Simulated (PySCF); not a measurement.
Run report: C$_{4}$H$_{5}$ClOSi, geometry relaxation

- system: C$_{4}$H$_{5}$ClOSi
- method: PBE0-D3(BJ)/def2-SVP geometry optimisation, gas phase (PySCF 2.14.0)

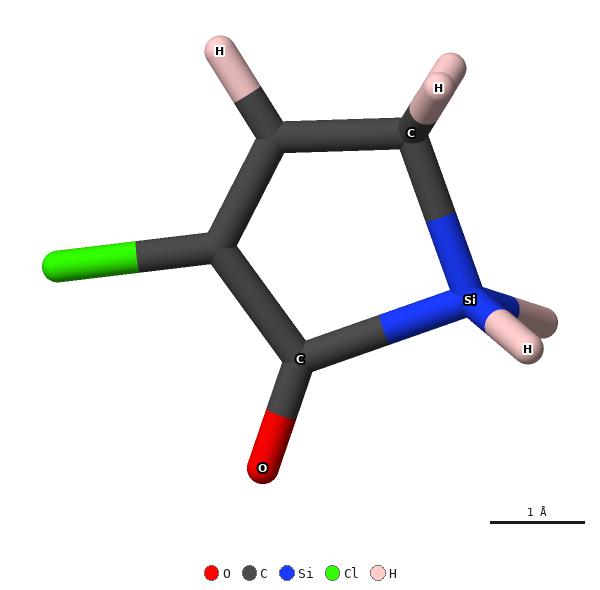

Figure 1. The structure as given in the input (stick view, seen at a tilt).

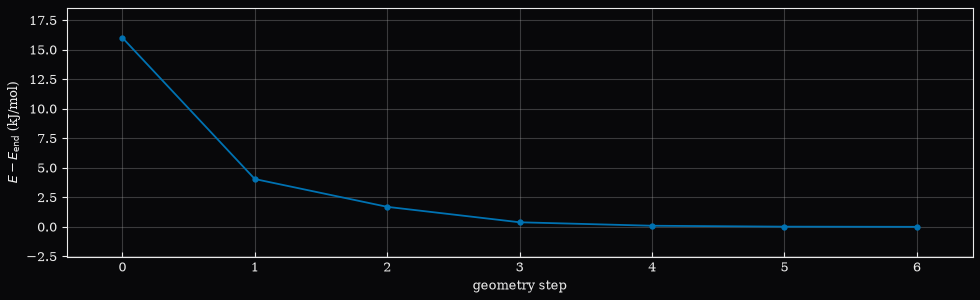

Figure 2. Progress of the relaxation, step by step (steps are counted from 0).

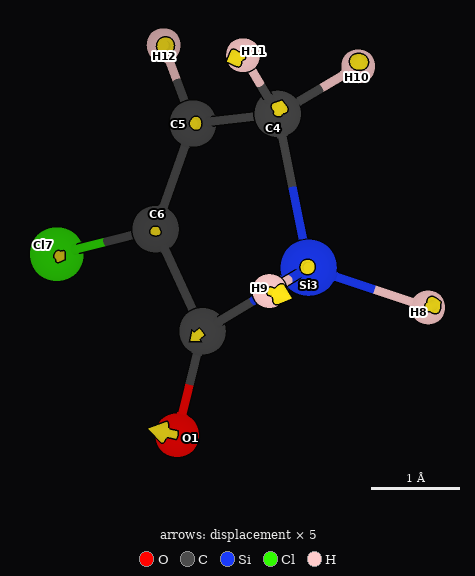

Figure 3. The starting structure with the displacements as yellow arrows, magnified 5 times (ball-and-stick view, seen at a tilt). The two geometries are laid on each other by the best rigid fit. The largest move after the best rigid fit is that of O1, 0.078 Å. By element the largest moves are O 0.078 Å, H 0.072 Å, C 0.048 Å, Si 0.039 Å, Cl 0.031 Å. Among the contacts that change: Si3–H9 1.428 → 1.490 Å, C4–C5 1.461 → 1.504 Å, O1–C2 1.240 → 1.206 Å, Si3–H8 1.459 → 1.491 Å. Among the angles that change: H10–C4–H11 102.6° → 105.8°, C2–Si3–C4 90.2° → 93.3°, H8–Si3–H9 113.5° → 110.4°. Over 6 geometry steps the energy falls by 16.0 kJ/mol. The largest force component goes from 2.2 to 0.015 eV/Å. (Atoms are counted from 1 in the order of the input.)

The input and output of the run follow.

Input file
```
{"job": {"xc": "PBE0", "basis": "def2-SVP", "d3": "d3bj", "grid": 1, "shake": 0.01, "kind": "geom"}, "charge": 0, "multiplicity": 1}
O      2.340490    -1.298430    -0.393570
C      1.276200    -0.685390    -0.223320
Si    -0.489640    -1.403090     0.141710
C     -1.194640     0.354740     0.215670
C     -0.094570     1.279280    -0.050350
C      1.125690     0.791690    -0.257610
Cl     2.524290     1.764460    -0.565250
H     -0.495790    -2.093490     1.426690
H     -0.976310    -2.202330    -0.937100
H     -1.685080     0.594290     1.190910
H     -2.017280     0.519210    -0.515580
H     -0.273680     2.350780    -0.041200
```

The first line tells a small driver script what to run in PySCF; the rest is the geometry in Å.

Run as:
```bash
OMP_NUM_THREADS=1 python <driver script> task.json out
```

What the program printed
```
step   0  E = -979.38473904  max force = 0.042810
step   1  E = -979.38929573  max force = 0.008642
step   2  E = -979.39019265  max force = 0.004069
step   3  E = -979.39069072  max force = 0.002190
step   4  E = -979.39080244  max force = 0.001749
step   5  E = -979.39083142  max force = 0.000690
step   6  E = -979.39083742  max force = 0.000298
optimisation converged
```

Trajectory as extended XYZ (Å, eV, eV/Å), 7 frames, from step=0 to step=6
```
12
Properties=species:S:1:pos:R:3:forces:R:3 step=0 energy=-26650.41620
O     2.3405   -1.2984   -0.3936   -2.1073   1.3779   0.3226
C     1.2762   -0.6854   -0.2233    2.2014  -1.5515  -0.3836
Si   -0.4896   -1.4031    0.1417    0.8646   1.3278   0.4345
C    -1.1946    0.3547    0.2157   -1.9572  -0.4184   0.3842
C    -0.0946    1.2793   -0.0503    0.0245   0.6754   0.1404
C     1.1257    0.7917   -0.2576    1.3514  -0.2359  -0.2920
Cl    2.5243    1.7645   -0.5653   -0.2340  -0.1873   0.0577
H    -0.4958   -2.0935    1.4267   -0.0968  -0.3496   0.4897
H    -0.9763   -2.2023   -0.9371   -0.4842  -0.7385  -0.9018
H    -1.6851    0.5943    1.1909    0.2572  -0.1270  -0.2734
H    -2.0173    0.5192   -0.5156    0.1897  -0.0862   0.0896
H    -0.2737    2.3508   -0.0412   -0.0092   0.3132  -0.0679
12
Properties=species:S:1:pos:R:3:forces:R:3 step=1 energy=-26650.54019
O     2.2323   -1.1709   -0.9456    0.2771  -0.3218   0.1681
C     1.2846   -0.6640   -0.4071   -0.2945   0.4444  -0.2521
Si   -0.4151   -1.3938    0.1690   -0.0583  -0.0920  -0.1671
C    -1.2173    0.3161    0.3572    0.0194   0.0482   0.0265
C    -0.1007    1.2830    0.0699   -0.0196  -0.0455   0.1127
C     1.1209    0.8165   -0.2563   -0.0279   0.0060  -0.0109
Cl    2.4626    1.8191   -0.6216    0.0760   0.0576  -0.0221
H    -0.3469   -2.1806    1.4308    0.0141  -0.0081   0.0225
H    -1.0015   -2.1977   -0.9428   -0.0416  -0.0389   0.0882
H    -1.6390    0.5054    1.3565    0.0090  -0.0234   0.0960
H    -2.0577    0.4741   -0.3409    0.0436  -0.0316  -0.0583
H    -0.2808    2.3614    0.1264    0.0026   0.0052  -0.0033
12
Properties=species:S:1:pos:R:3:forces:R:3 step=2 energy=-26650.56460
O     2.2368   -1.2040   -0.8952    0.0954   0.0718   0.1307
C     1.2763   -0.6503   -0.4221   -0.0407   0.0069  -0.1245
Si   -0.4218   -1.3946    0.1500   -0.0023   0.0483  -0.0877
C    -1.2149    0.3160    0.3564   -0.0180   0.0379   0.0419
C    -0.0990    1.2846    0.0690   -0.0150   0.0739   0.0626
C     1.1236    0.8322   -0.2753   -0.0301  -0.2092  -0.0645
Cl    2.4695    1.8383   -0.6301   -0.0315  -0.0141  -0.0025
H    -0.3435   -2.1709    1.4193    0.0417  -0.0111  -0.0020
H    -1.0200   -2.2157   -0.9409   -0.0365  -0.0151   0.0481
H    -1.6253    0.4943    1.3653    0.0140  -0.0144  -0.0072
H    -2.0576    0.4767   -0.3381    0.0223   0.0157  -0.0173
H    -0.2824    2.3620    0.1373    0.0007   0.0094   0.0222
12
Properties=species:S:1:pos:R:3:forces:R:3 step=3 energy=-26650.57815
O     2.2762   -1.1977   -0.8359   -0.1088   0.1058   0.0503
C     1.2743   -0.6507   -0.4430    0.0691  -0.1126   0.0703
Si   -0.4277   -1.3941    0.1244    0.0236   0.0419  -0.0178
C    -1.2155    0.3185    0.3571   -0.0511   0.0171   0.0283
C    -0.1034    1.2904    0.0717    0.0122  -0.1077  -0.0148
C     1.1071    0.8258   -0.3004    0.0562   0.0682  -0.0712
Cl    2.4562    1.8317   -0.6460    0.0079   0.0115  -0.0210
H    -0.3271   -2.1618    1.3987    0.0418  -0.0069  -0.0164
H    -1.0484   -2.2320   -0.9386   -0.0456   0.0071  -0.0002
H    -1.6098    0.4808    1.3760   -0.0122  -0.0232  -0.0499
H    -2.0628    0.4893   -0.3292   -0.0106   0.0199   0.0159
H    -0.2775    2.3683    0.1608    0.0175  -0.0211   0.0265
12
Properties=species:S:1:pos:R:3:forces:R:3 step=4 energy=-26650.58119
O     2.2909   -1.1907   -0.8024   -0.0261  -0.0262   0.0033
C     1.2772   -0.6484   -0.4385    0.0590  -0.0390   0.0142
Si   -0.4304   -1.3922    0.1144    0.0232  -0.0004   0.0169
C    -1.2195    0.3171    0.3590    0.0296  -0.0442  -0.0092
C    -0.1023    1.2819    0.0735   -0.0017   0.0899  -0.0083
C     1.1074    0.8281   -0.3138   -0.0425   0.0112  -0.0015
Cl    2.4498    1.8396   -0.6727   -0.0409  -0.0228   0.0059
H    -0.3144   -2.1646    1.3844    0.0190  -0.0083  -0.0103
H    -1.0663   -2.2282   -0.9416   -0.0108   0.0113  -0.0144
H    -1.6096    0.4703    1.3796   -0.0104   0.0033  -0.0133
H    -2.0687    0.4971   -0.3227    0.0029   0.0126   0.0093
H    -0.2726    2.3586    0.1763   -0.0013   0.0126   0.0074
12
Properties=species:S:1:pos:R:3:forces:R:3 step=5 energy=-26650.58198
O     2.2923   -1.1941   -0.7919    0.0269   0.0008   0.0015
C     1.2791   -0.6487   -0.4328   -0.0355  -0.0171  -0.0184
Si   -0.4280   -1.3928    0.1126   -0.0039   0.0027   0.0268
C    -1.2180    0.3162    0.3602    0.0142  -0.0148   0.0006
C    -0.1041    1.2858    0.0749   -0.0005  -0.0118  -0.0036
C     1.1033    0.8287   -0.3156    0.0098   0.0261   0.0012
Cl    2.4418    1.8404   -0.6836    0.0046   0.0028   0.0008
H    -0.3053   -2.1716    1.3779   -0.0013  -0.0056  -0.0032
H    -1.0681   -2.2230   -0.9462    0.0029   0.0118  -0.0097
H    -1.6098    0.4666    1.3799   -0.0114   0.0079   0.0089
H    -2.0675    0.4983   -0.3203   -0.0041  -0.0018   0.0010
H    -0.2741    2.3626    0.1802   -0.0018  -0.0011  -0.0059
12
Properties=species:S:1:pos:R:3:forces:R:3 step=6 energy=-26650.58214
O     2.2934   -1.1923   -0.7927    0.0034   0.0028   0.0058
C     1.2793   -0.6484   -0.4331   -0.0071  -0.0003  -0.0117
Si   -0.4271   -1.3931    0.1137   -0.0005  -0.0022   0.0153
C    -1.2177    0.3150    0.3620    0.0056  -0.0038   0.0036
C    -0.1050    1.2855    0.0746    0.0010  -0.0063   0.0002
C     1.1031    0.8296   -0.3154    0.0022   0.0061  -0.0013
Cl    2.4410    1.8421   -0.6832    0.0014   0.0008  -0.0007
H    -0.3038   -2.1751    1.3770   -0.0018  -0.0042  -0.0037
H    -1.0672   -2.2197   -0.9480    0.0019   0.0074  -0.0063
H    -1.6107    0.4668    1.3815   -0.0004   0.0048   0.0007
H    -2.0675    0.4960   -0.3185   -0.0039  -0.0041   0.0002
H    -0.2764    2.3622    0.1776   -0.0017  -0.0009  -0.0022
```

Results in brief

```json
{"quantity": "outcome", "value": "converged"}
{"quantity": "total energy", "value": "−979.390837 hartree"}
{"quantity": "dipole moment", "value": "4.15 D"}
{"quantity": "point group", "value": "C1"}
{"quantity": "hardware", "value": "1 CPU thread, shared host"}
{"quantity": "wall time", "value": "44 s"}
{"quantity": "peak memory", "value": "0.51 GiB"}
```

Hardware: one thread of Arm Neoverse V2. The machine was shared with other jobs.
